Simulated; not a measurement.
## Cs on Ni(100): change of the work function

How does Cs on the hollow site change the work function of Ni(100) as the layer fills?

Main program and level: unnamed code; plane-wave DFT, PBE, built-in PAW.

## (1) Starting point

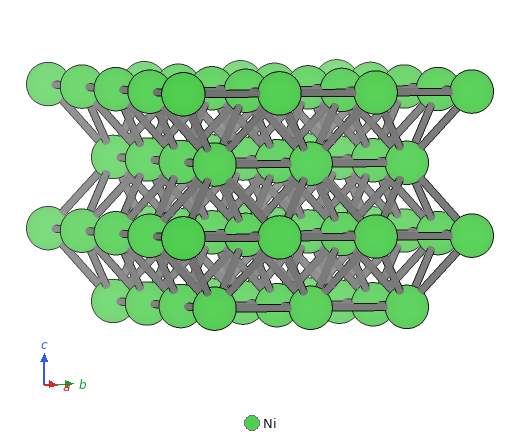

The cell as given, from the side, with the c axis up (nickel green). 4×3×1 cells are drawn. Some periodic images of atoms are drawn too.

The cell holds 4 atoms: 4 Ni. Cell: a = 2.489 Å, b = 2.489 Å, c = 23.280 Å, α = 90.0°, β = 90.0°, γ = 90.0°. Vacuum lies along c.

## (2) The clean slab

The bare slab comes first, as the zero from which every change is counted. The two lowest layers are held at bulk places and the upper ones relax. The dipole correction removes the false field that a one-sided slab makes across the periodic vacuum, so each face gets a flat vacuum level of its own.

Input file input.yaml:

```yaml
crystal:
  lattice:
    - [2.4890158698, 0.0, 0.0]
    - [0.0, 2.4890158698, 0.0]
    - [0.0, 0.0, 23.28]
  atoms:
    - { symbol: Ni, position: [0.5, 0.5, 0.3865979381], spin: 0.7 }
    - { symbol: Ni, position: [0.0, 0.0, 0.4621993127], spin: 0.7 }
    - { symbol: Ni, position: [0.5, 0.5, 0.5378006873], spin: 0.7 }
    - { symbol: Ni, position: [0.0, 0.0, 0.6134020619], spin: 0.7 }
magnetization:
  spin_polarized: true
kpoints:
  mp_grid: { grid: [12, 12, 1] }
hamiltonian:
  xc: pbe
scf:
  occupations: { method: fermi_dirac, width: 0.1 }
  convergence: { dr2_threshold: 1.0e-08 }
efield:
  axis: 3
  dipole_correction: true
  ramp_position: 0.97
  ramp_width: 0.06
relax:
  f_tol: 0.02
  max_steps: 60
  constraints: [{ sites: [0, 1] }]
output:
  write_potential: true
  write_density: true
  volumetric_format: npy
```

On the command line:

```
dft run input.yaml --threads 4 --pin off --max-ram 16384MiB --backend cpu --events-out ev --progress --plain --runs-dir out
```

Numbers of over 12 decimals in the logs are rounded to 6 here.

The log of the run:

```text
Engine: dft, aarch64-unknown-linux-gnu
Pseudopotentials: kind: paw
Pseudopotential: Ni, paw, valence charge 18, recommended cutoff 420 eV (normal), Ni.paw
Functional definition: PBE
  parameter kappa = 0.804
  parameter beta = 0.066725
  exchange = pbe_x(kappa = kappa, mu = beta*pi^2/3)
  correlation = pbe_c(beta = beta)
Crystal: 4 atoms, lattice volume = 144.224 Å³
Basis set: ecut = 420 eV, 2797 PW (Γ), exchange–correlation on 36×36×320 points (8 copies of the dense FFT grid, shifted against one another)
Bands: 45, of which v1, the nominal top of the filled ones, is band 36 counted from 1 (35 counted from 0)
Symmetry: 8 space group operations
k-points: 28 of 144
Non-local potential: Ni, projectors of the file, l = 0: 3, l = 1: 2, l = 2: 3, l = 3: 1
PAW form: soft (Blöchl's): semilocal exchange-correlation on the pseudo side does not see the compensation charge
PAW one-centre angular grid: Ni, 590 points (default); XC on 64 Gauss nodes
Initial density: superposition of atomic densities (neutral atoms: chi_scale 0, normalization atom)
Starting moments: Σ|m| = 2.8 μB on 4 of 4 sites
Initial wavefunctions: pseudopotential atomic-orbital guess
Functional: x = pbe(κ = 0.804, μ = 0.219515), c = pbe(β = 0.066725)
SCF iter   1: F=—  HF=-23353.273584 eV  |F-HF|=—  |Δ(HF+E_count)|=         —  Δρ=2.27e-2 (↑1.48e-2 ↓2.27e-2)  dr2=3.71e0  dr2_m=2.44e-1  M=2.982 μB ∫|m|=3.119 μB  β_m=1.00  ethr=3.10e-3  p=-0.000 e·Å  D=-6.64e-14 V/Å  ΔV_dip=0.00 eV  dr2_dipole=1.59e-8  V_vac-E_F(+/−)=7.12/7.12 eV  ⟨swp⟩=12.1  Hψ=13190  notcnv=0  defer=20
Mixer restart at iter 1: flushing history
efield: sawtooth ramp at fractional position 0.9700 (set: `efield.ramp_position`, or a place that a band, a saddle search or an elastic batch's reference lends), width 0.0600; the density the first Hamiltonian is built on has a dipole p = -0.000 e·Å; the dipole correction subtracts the counter field D = -6.64e-14 V/Å, which shifts the + side's vacuum level by +0.00 eV against the − side's; the planar-averaged density in the ramp window peaks in size at 2.1e-5 e/Å³
preconditioner: auto → LDOS  [metal: Δε(μ)=0.011 eV  Ē_g=6.947 eV  σ=0.100 eV  W_gap=0.03  n_scr=18 (ndim 8)  ℏωp=19.6 eV  f_vac=0.627  D(μ)=8.52/eV (n_scr^D=84)]
spin=Collinear: LDOS preconditioning applied to the charge; magnetization (m = ρ↑ − ρ↓) channel mixes plain (no charge-response kernel on spin).
SCF iter   2: F=—  HF=-23353.965802 eV  |F-HF|=—  |Δ(HF+E_count)|=   6.92e-1  Δρ=1.21e-2 (↑1.21e-2 ↓9.33e-3)  dr2=7.32e-1  dr2_m=5.55e-3  M=2.942 μB ∫|m|=3.205 μB  β_m=0.33  ethr=3.10e-3  p=-0.000 e·Å  D=-5.03e-4 V/Å  ΔV_dip=0.01 eV  dr2_dipole=3.44e-4  V_vac-E_F(+/−)=6.25/6.24 eV  ⟨swp⟩=2.6  Hψ=4391  notcnv=0  defer=71
density mixer auto → msr1: a metal under ldos (density of states about μ 3.98 of a free-electron gas's, 18 screened modes)
SCF iter   3: F=—  HF=-23355.551918 eV  |F-HF|=—  |Δ(HF+E_count)|=    1.59e0  Δρ=4.88e-3 (↑4.88e-3 ↓4.71e-3)  dr2=1.34e-1  dr2_m=2.77e-3  M=2.939 μB ∫|m|=3.247 μB  β_m=0.46  ethr=1.02e-3  p=0.000 e·Å  D=3.79e-5 V/Å  ΔV_dip=-0.00 eV  dr2_dipole=3.40e-4  V_vac-E_F(+/−)=5.73/5.73 eV  ⟨swp⟩=3.0  Hψ=4152  notcnv=0  defer=71
SCF iter   4: F=—  HF=-23356.854318 eV  |F-HF|=—  |Δ(HF+E_count)|=         —  Δρ=5.23e-3 (↑4.55e-3 ↓5.23e-3)  dr2=8.94e-2  dr2_m=2.31e-3  M=2.908 μB ∫|m|=3.268 μB  β_m=0.46  ethr=1.86e-4  p=0.000 e·Å  D=3.25e-4 V/Å  ΔV_dip=-0.01 eV  dr2_dipole=2.72e-4  V_vac-E_F(+/−)=5.25/5.26 eV  ⟨swp⟩=3.1  Hψ=4802  notcnv=0  defer=73
SCF iter   5: F=—  HF=-23357.159715 eV  |F-HF|=—  |Δ(HF+E_count)|=   3.05e-1  Δρ=4.07e-3 (↑1.37e-3 ↓4.07e-3)  dr2=2.79e-2  dr2_m=4.11e-3  M=2.834 μB ∫|m|=3.203 μB  β_m=0.73  ethr=1.24e-4  p=0.000 e·Å  D=4.54e-4 V/Å  ΔV_dip=-0.01 eV  dr2_dipole=8.32e-6  V_vac-E_F(+/−)=5.09/5.10 eV  ⟨swp⟩=2.2  Hψ=4058  notcnv=0  defer=82
SCF iter   6: F=—  HF=-23357.242206 eV  |F-HF|=—  |Δ(HF+E_count)|=   8.25e-2  Δρ=3.24e-3 (↑1.11e-3 ↓3.24e-3)  dr2=1.63e-2  dr2_m=1.92e-3  M=2.757 μB ∫|m|=3.129 μB  β_m=0.87  ethr=3.88e-5  p=0.000 e·Å  D=5.28e-6 V/Å  ΔV_dip=-0.00 eV  dr2_dipole=5.76e-6  V_vac-E_F(+/−)=4.96/4.96 eV  ⟨swp⟩=2.1  Hψ=4145  notcnv=0  defer=90
SCF iter   7: F=—  HF=-23357.242451 eV  |F-HF|=—  |Δ(HF+E_count)|=   2.45e-4  Δρ=1.82e-3 (↑1.56e-3 ↓1.82e-3)  dr2=9.87e-3  dr2_m=8.37e-5  M=2.755 μB ∫|m|=3.127 μB  β_m=0.66  ethr=2.26e-5  p=0.000 e·Å  D=3.27e-4 V/Å  ΔV_dip=-0.01 eV  dr2_dipole=7.54e-5  V_vac-E_F(+/−)=4.88/4.89 eV  ⟨swp⟩=2.4  Hψ=4725  notcnv=0  defer=98
SCF iter   8: F=—  HF=-23357.240247 eV  |F-HF|=—  |Δ(HF+E_count)|=   2.20e-3  Δρ=2.55e-4 (↑1.49e-4 ↓2.55e-4)  dr2=1.70e-4  dr2_m=2.56e-5  M=2.755 μB ∫|m|=3.126 μB  β_m=0.74  ethr=1.37e-5  p=-0.000 e·Å  D=-1.23e-5 V/Å  ΔV_dip=0.00 eV  dr2_dipole=2.02e-6  V_vac-E_F(+/−)=4.91/4.91 eV  ⟨swp⟩=2.0  Hψ=3863  notcnv=0  defer=95
SCF iter   9: F=—  HF=-23357.240285 eV  |F-HF|=—  |Δ(HF+E_count)|=   3.76e-5  Δρ=2.28e-4 (↑1.75e-4 ↓2.28e-4)  dr2=8.95e-5  dr2_m=2.42e-5  M=2.752 μB ∫|m|=3.123 μB  β_m=0.72  ethr=2.35e-7  p=0.000 e·Å  D=1.30e-4 V/Å  ΔV_dip=-0.00 eV  dr2_dipole=5.69e-6  V_vac-E_F(+/−)=4.89/4.89 eV  ⟨swp⟩=3.1  Hψ=5271  notcnv=0  defer=95
SCF iter  10: F=—  HF=-23357.240274 eV  |F-HF|=—  |Δ(HF+E_count)|=   1.09e-5  Δρ=1.36e-4 (↑1.03e-4 ↓1.36e-4)  dr2=4.25e-5  dr2_m=4.06e-6  M=2.751 μB ∫|m|=3.123 μB  β_m=0.67  ethr=1.24e-7  p=-0.000 e·Å  D=-5.54e-5 V/Å  ΔV_dip=0.00 eV  dr2_dipole=1.87e-7  V_vac-E_F(+/−)=4.88/4.88 eV  ⟨swp⟩=2.4  Hψ=4528  notcnv=0  defer=95
SCF iter  11: F=—  HF=-23357.240265 eV  |F-HF|=—  |Δ(HF+E_count)|=   9.06e-6  Δρ=4.36e-5 (↑3.22e-5 ↓4.36e-5)  dr2=6.02e-6  dr2_m=2.16e-7  M=2.751 μB ∫|m|=3.123 μB  β_m=0.74  ethr=5.90e-8  p=-0.000 e·Å  D=-1.22e-5 V/Å  ΔV_dip=0.00 eV  dr2_dipole=2.13e-7  V_vac-E_F(+/−)=4.88/4.88 eV  ⟨swp⟩=2.1  Hψ=3389  notcnv=0  defer=95
SCF iter  12: F=—  HF=-23357.240265 eV  |F-HF|=—  |Δ(HF+E_count)|=   8.11e-7  Δρ=7.83e-6 (↑5.13e-6 ↓7.83e-6)  dr2=2.13e-7  dr2_m=3.28e-8  M=2.751 μB ∫|m|=3.123 μB  β_m=0.71  ethr=8.36e-9  p=-0.000 e·Å  D=-6.07e-7 V/Å  ΔV_dip=0.00 eV  dr2_dipole=4.93e-9  V_vac-E_F(+/−)=4.88/4.88 eV  ⟨swp⟩=2.5  Hψ=4576  notcnv=0  defer=95
SCF iter  13: F=—  HF=-23357.240266 eV  |F-HF|=—  |Δ(HF+E_count)|=   2.53e-7  Δρ=4.72e-6 (↑3.25e-6 ↓4.72e-6)  dr2=1.06e-8  dr2_m=1.72e-8  M=2.751 μB ∫|m|=3.123 μB  β_m=0.85  ethr=2.96e-10  p=-0.000 e·Å  D=-1.92e-7 V/Å  ΔV_dip=0.00 eV  dr2_dipole=6.69e-11  V_vac-E_F(+/−)=4.88/4.88 eV  ⟨swp⟩=2.6  Hψ=4081  notcnv=0  defer=95
[...]
spin=Collinear: LDOS preconditioning applied to the charge; magnetization (m = ρ↑ − ρ↓) channel mixes plain (no charge-response kernel on spin).
SCF iter   2: F=—  HF=-23357.251606 eV  |F-HF|=—  |Δ(HF+E_count)|=   2.08e-3  Δρ=4.93e-4 (↑4.93e-4 ↓4.31e-4)  dr2=2.42e-3  dr2_m=1.26e-5  M=2.753 μB ∫|m|=3.125 μB  β_m=0.33  ethr=1.74e-5  p=0.001 e·Å  D=8.92e-4 V/Å  ΔV_dip=-0.02 eV  dr2_dipole=6.01e-4  V_vac-E_F(+/−)=4.85/4.87 eV  ⟨swp⟩=2.0  Hψ=4020  notcnv=0  defer=97
density mixer auto → msr1: a metal under ldos (density of states about μ 3.61 of a free-electron gas's, 18 screened modes)
SCF iter   3: F=—  HF=-23357.251435 eV  |F-HF|=—  |Δ(HF+E_count)|=   1.70e-4  Δρ=4.88e-4 (↑4.88e-4 ↓2.49e-4)  dr2=7.45e-4  dr2_m=9.23e-5  M=2.753 μB ∫|m|=3.125 μB  β_m=0.45  ethr=3.36e-6  p=0.001 e·Å  D=1.05e-3 V/Å  ΔV_dip=-0.02 eV  dr2_dipole=1.32e-4  V_vac-E_F(+/−)=4.85/4.87 eV  ⟨swp⟩=1.7  Hψ=2899  notcnv=0  defer=97
SCF iter   4: F=—  HF=-23357.251505 eV  |F-HF|=—  |Δ(HF+E_count)|=   7.03e-5  Δρ=2.40e-4 (↑2.32e-4 ↓2.40e-4)  dr2=9.17e-5  dr2_m=6.34e-5  M=2.751 μB ∫|m|=3.123 μB  β_m=0.53  ethr=1.03e-6  p=0.000 e·Å  D=5.67e-4 V/Å  ΔV_dip=-0.01 eV  dr2_dipole=1.16e-5  V_vac-E_F(+/−)=4.86/4.88 eV  ⟨swp⟩=1.7  Hψ=3009  notcnv=0  defer=97
SCF iter   5: F=—  HF=-23357.251553 eV  |F-HF|=—  |Δ(HF+E_count)|=   4.73e-5  Δρ=1.13e-4 (↑1.13e-4 ↓1.13e-4)  dr2=1.01e-5  dr2_m=1.59e-5  M=2.750 μB ∫|m|=3.121 μB  β_m=0.77  ethr=1.27e-7  p=0.000 e·Å  D=2.75e-4 V/Å  ΔV_dip=-0.01 eV  dr2_dipole=3.83e-6  V_vac-E_F(+/−)=4.88/4.88 eV  ⟨swp⟩=2.0  Hψ=4028  notcnv=0  defer=97
SCF iter   6: F=—  HF=-23357.251569 eV  |F-HF|=—  |Δ(HF+E_count)|=   1.68e-5  Δρ=7.85e-5 (↑5.67e-5 ↓7.85e-5)  dr2=3.06e-5  dr2_m=6.48e-7  M=2.749 μB ∫|m|=3.121 μB  β_m=0.66  ethr=1.40e-8  p=0.000 e·Å  D=1.79e-5 V/Å  ΔV_dip=-0.00 eV  dr2_dipole=5.26e-6  V_vac-E_F(+/−)=4.88/4.88 eV  ⟨swp⟩=2.9  Hψ=5168  notcnv=0  defer=97
SCF iter   7: F=—  HF=-23357.251567 eV  |F-HF|=—  |Δ(HF+E_count)|=   2.72e-6  Δρ=2.43e-5 (↑2.43e-5 ↓2.06e-5)  dr2=3.46e-6  dr2_m=1.90e-7  M=2.749 μB ∫|m|=3.120 μB  β_m=0.58  ethr=1.40e-8  p=0.000 e·Å  D=3.63e-5 V/Å  ΔV_dip=-0.00 eV  dr2_dipole=8.58e-7  V_vac-E_F(+/−)=4.88/4.88 eV  ⟨swp⟩=2.1  Hψ=4407  notcnv=0  defer=97
SCF iter   8: F=—  HF=-23357.251567 eV  |F-HF|=—  |Δ(HF+E_count)|=   1.71e-7  Δρ=1.64e-5 (↑7.45e-6 ↓1.64e-5)  dr2=4.31e-7  dr2_m=7.83e-8  M=2.749 μB ∫|m|=3.120 μB  β_m=0.56  ethr=4.80e-9  p=0.000 e·Å  D=4.07e-5 V/Å  ΔV_dip=-0.00 eV  dr2_dipole=1.86e-8  V_vac-E_F(+/−)=4.88/4.88 eV  ⟨swp⟩=2.3  Hψ=3810  notcnv=0  defer=97
SCF iter   9: F=—  HF=-23357.251567 eV  |F-HF|=—  |Δ(HF+E_count)|=   2.09e-7  Δρ=6.24e-6 (↑6.24e-6 ↓6.00e-6)  dr2=8.28e-8  dr2_m=2.06e-8  M=2.748 μB ∫|m|=3.120 μB  β_m=0.54  ethr=5.99e-10  p=0.000 e·Å  D=3.78e-5 V/Å  ΔV_dip=-0.00 eV  dr2_dipole=2.72e-9  V_vac-E_F(+/−)=4.88/4.88 eV  ⟨swp⟩=2.8  Hψ=4699  notcnv=0  defer=97
SCF iter  10: F=—  HF=-23357.251567 eV  |F-HF|=—  |Δ(HF+E_count)|=   6.34e-9  Δρ=4.09e-6 (↑1.47e-6 ↓4.09e-6)  dr2=1.12e-8  dr2_m=8.04e-9  M=2.748 μB ∫|m|=3.120 μB  β_m=0.58  ethr=1.15e-10  p=0.000 e·Å  D=4.37e-5 V/Å  ΔV_dip=-0.00 eV  dr2_dipole=1.51e-10  V_vac-E_F(+/−)=4.88/4.88 eV  ⟨swp⟩=2.6  Hψ=4378  notcnv=0  defer=97
SCF iter  11: F=—  HF=-23357.251567 eV  |F-HF|=—  |Δ(HF+E_count)|=   2.99e-8  Δρ=1.39e-6 (↑1.36e-6 ↓1.39e-6)  dr2=4.68e-9  dr2_m=1.47e-9  M=2.748 μB ∫|m|=3.120 μB  β_m=0.55  ethr=1.56e-11  p=0.000 e·Å  D=4.29e-5 V/Å  ΔV_dip=-0.00 eV  dr2_dipole=9.23e-10  V_vac-E_F(+/−)=4.88/4.88 eV  ⟨swp⟩=2.4  Hψ=4299  notcnv=0  defer=97
SCF iter  12: F=-23357.251567 eV  HF=-23357.251567 eV  |F-HF|=5.46e-10  |Δ(HF+E_count)|=  4.22e-10  Δρ=7.51e-7 (↑2.52e-7 ↓7.51e-7)  dr2=3.17e-9  dr2_m=1.71e-10  M=2.748 μB ∫|m|=3.120 μB  ethr=6.50e-12  p=0.000 e·Å  D=4.46e-5 V/Å  ΔV_dip=-0.00 eV  dr2_dipole=5.60e-10  V_vac-E_F(+/−)=4.88/4.88 eV  ⟨swp⟩=6.8  Hψ=16903  notcnv=0
SCF 3 converged in 12 iterations: F = -23357.251567 eV  dr2 = 3.17e-9
  greatest PAW one-centre occupation: 1.001 electrons in one spin orbital (limit 2), on the Ni atom at site 3 (counted from 0), in its partial waves of l = 1
relax step   3: F+E_penalty+E_count = -23357.25156682 eV  Δ(F+E_penalty+E_count) = -4.782e-3 eV  max|allowed force component| = 1.641e-2 eV/Å  Δτ_max = 0.0268 Å  (12 SCF iters, accepted)
NSCF: frozen V_eff on 28 k-points
the band table was solved once a step of the walk had ended and its energy, with any forces and stress, was formed, with the checks that follow a solve (14613 applications of the Hamiltonian). They found nothing against the state; the energy, forces and stress were not computed again (output.eigenvalues in the input reference)
WARN: The output density's exchange-correlation potential varies sharply where the density is thin. Do not read a vacuum level from v_tot or v_xc, or from such a field of the output density. On a cell that repeats whose density bears no net charge and no dipole along the vacuum's axis use v_es (v_loc + v_h of the components); under efield.dipole_correction with no amplitude use v_es + v_field, which holds any externa [...]
SCF converged after 12 iterations
Magnetization: 2.7484 μB (37.3742 up, 34.6258 down)
Absolute magnetization: 3.1226 μB (∫|ρ↑−ρ↓|, with the PAW one-centre terms)
Spin contamination: 0.0390 ħ² per cell (⟨S²⟩ above its minimum at these occupations)
Per-site moments (μB) at R_I (Å): [(0.762882, 1.026719), (0.693008, 1.026719), (0.696430, 1.007501), (0.757957, 1.007501)]
Free energy (F): -23357.251567 eV
Harris-Foulkes:  -23357.251567 eV  (|F-HF|=5.46e-10)
Internal energy: -23357.011351 eV  (E = F + TS)
E sigma→0 (E₀):  -23357.131459 eV
Entropy (-TS):   -0.240216 eV (-60.054 meV/atom)
Fermi energy:    2.140071 eV
Dipole field:    D = 0.000007 V/Å  (p = 0.000006 e·Å, saw-weighted, corrected)
Work function:   Φ+ = 4.8828 eV   Φ− = 4.8830 eV
Levels:          The Fermi level and band energies are counted from a zero that moves with the ramp; work functions are not
--- Per-component energies (eV) ---
  E_band       = -2276.906321
  E_kinetic    = 1125.839521
  E_local      = -160320.726058  (includes V_loc(G=0)·N_el)
  E_nonlocal   = 2550.732742
  E_hartree    = 78456.156364
  E_xc         = -335.347096
  E_vxc        = -432.080370  (∫ρ·V_xc dr)
  E_paw        = -6525.524441  (= ΣΔE_a)
  E_vpaw       = -2112.983663  (= ΣTr[D̂ρ^β])
  E_aug_tail   = 0.002110  (compensation charges beyond the density's cutoff)
  E_efield     = 0.000000  (sawtooth field / dipole correction)
  E_vefield    = 0.000003  (∫n·V_field dr)
  E_ewald      = 61691.855507
  E_smearing   = -0.240216  (= −TS)
  E_closure    = 0.000000  (closes the sum)
  Σ components = -23357.251567   (vs F -23357.251567, Δ=0.00e0)
--- Forces (eV/Å), atoms counted from 1 ---
  atom   1  Ni    -0.00000000     0.00000000     0.33191270
  atom   2  Ni    -0.00000000     0.00000000    -0.32933477
  atom   3  Ni    -0.00000000     0.00000000    -0.01641471
  atom   4  Ni     0.00000000     0.00000000     0.01384867
  max |Σ_I F_I| component: 1.19e-5 eV/Å
--- Band table (eV; the first three rows and the last of 56) ---
  k-point 0 ↑: bands = [... 32 lower, 1.1728, 1.2119, 1.2119, 1.4613, 1.5649, 1.5845, 1.5845, 2.2601, ... 5 higher]
  k-point 1 ↑: bands = [... 32 lower, 0.9720, 1.0134, 1.3137, 1.3535, 1.3948, 1.5289, 1.6083, 2.6289, ... 5 higher]
  k-point 2 ↑: bands = [... 32 lower, 0.8601, 0.8667, 1.2735, 1.3092, 1.4367, 1.5181, 1.6057, 3.3597, ... 5 higher]
  k-point 27 ↓: bands = [... 32 lower, 2.4956, 2.5557, 2.7827, 2.8183, 5.6265, 5.6265, 8.0826, 8.0826, ... 5 higher]
--- Relaxed structure (3 steps of the walk, 3 accepted, 0 SCFs on fresh bases) ---
  F+E_penalty+E_count = -23357.25156682 eV   max|allowed force component| = 1.641e-2 eV/Å
  atoms:
    - { symbol: Ni, position: [0.5, 0.5, 0.386598] }
    - { symbol: Ni, position: [0.0, 0.0, 0.4621993127] }
    - { symbol: Ni, position: [0.5, 0.5, 0.538752] }
    - { symbol: Ni, position: [0, 0.0, 0.611496] }
```

The job ended after 46 s (4 threads of Arm Neoverse V1, shared host; peak memory 0.6 GiB).

The steps of the relaxation:

```tsv
step	energy less that of the first step (eV)	largest force component (eV/Å)
1	0.0000	0.3940
2	-0.0065	0.2673
3	-0.0113	0.0164
```

The run keeps the 8 symmetry operations that it works with, so distortions that break them were not tested.

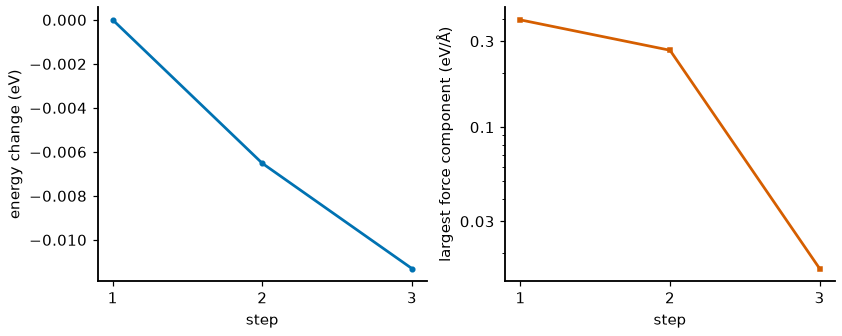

Energy and largest force along the relaxation.

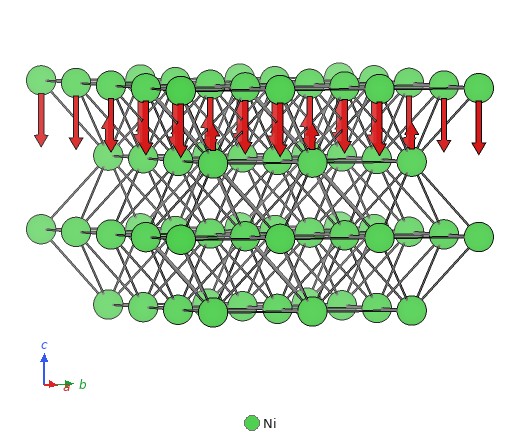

Displacements in the relaxation, exaggerated; the longest in the cell stands for 0.04 Å. 4×3×1 cells are drawn. Some periodic images of atoms are drawn too.

The atoms that moved most (Å):

```tsv
atom	dx	dy	dz	length
Ni4	0.000	0.000	-0.044	0.044
Ni3	0.000	0.000	0.022	0.022
```

The relaxed structure:

```xyz
4
Lattice="2.4890 0.0000 0.0000 0.0000 2.4890 0.0000 0.0000 0.0000 23.2800" Properties=species:S:1:pos:R:3
Ni    1.2445    1.2445    9.0000
Ni    0.0000    0.0000   10.7600
Ni    1.2445    1.2445   12.5421
Ni    0.0000    0.0000   14.2356
```

Numbers from this step:

```
energy at zero smearing   : -23357.1315 eV
total moment              : 2.748 μB
site moments              : 0.7629, 0.6930, 0.6964, 0.7580 μB
work function, upper face : 4.883 eV
dipole along the normal   : 5.64e-6 e·Å
```

Running mean over 1.76 Å of the planar mean; the ramp of the sawtooth is left out. Table of electron's electrostatic potential energy less the Fermi level by z:

```tsv
z (Å)	electron's electrostatic potential energy less the Fermi level (eV)
3	4.88
4	4.88
5	4.88
6	4.84
7	4.38
8	-1.70
9	-9.86
10	-10.3
11	-10.3
12	-10.2
13	-10.9
14	-10.5
15	-4.60
16	3.97
17	4.81
18	4.88
19	4.88
20	4.88
```

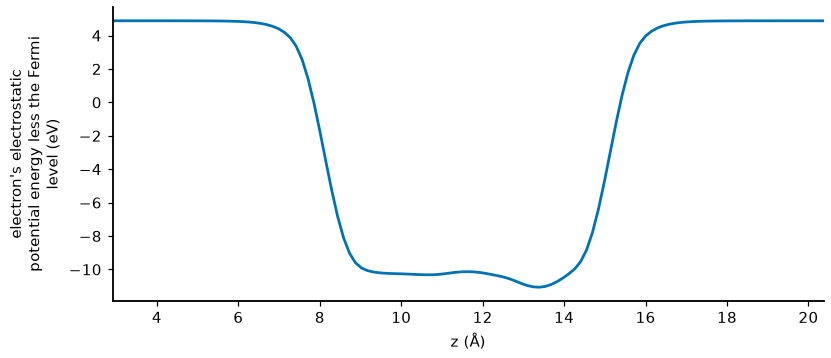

Electron's electrostatic potential energy less the Fermi level, plotted against z.

Site moment by atom:

```tsv
atom	site moment (μB)
Ni1	0.763
Ni2	0.693
Ni3	0.696
Ni4	0.758
```

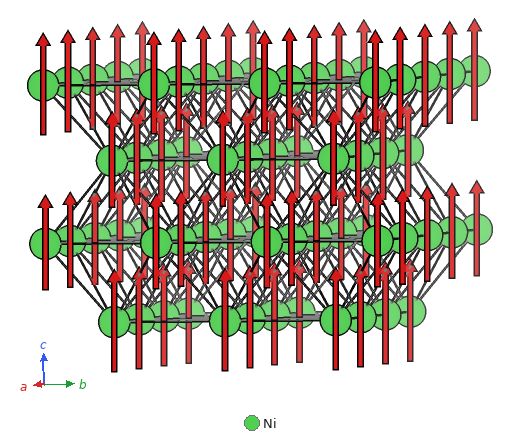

Site moment as arrows, the longest 0.763 μB. Up and down stand for the sign. Arrows give size and sign along the axis of quantisation, drawn up and down the page. 4×3×1 cells are drawn. Some periodic images of atoms are drawn too.

The relaxation took 3 steps and lowered the energy by 0.011 eV; the largest force on the free atoms ends at 0.016 eV/Å.

The work function of the upper face is 4.88 eV.

[end of part 1 of 4]

[Logs are printed without paths, hosts, clocks, repeated set-up lines and the standing remarks that a program may print on its own settings, such as how far it seeks lower states.]

[Hosts, paths, dates, database ids (printed as entryN), source tags and the programs' standing remarks are cut or masked in the printed files.]

[Maps of the electrostatic potential energy from the program leave out the sawtooth potential of an applied field or a dipole correction, so their vacuum need not be flat; planar profiles and work functions include it.]
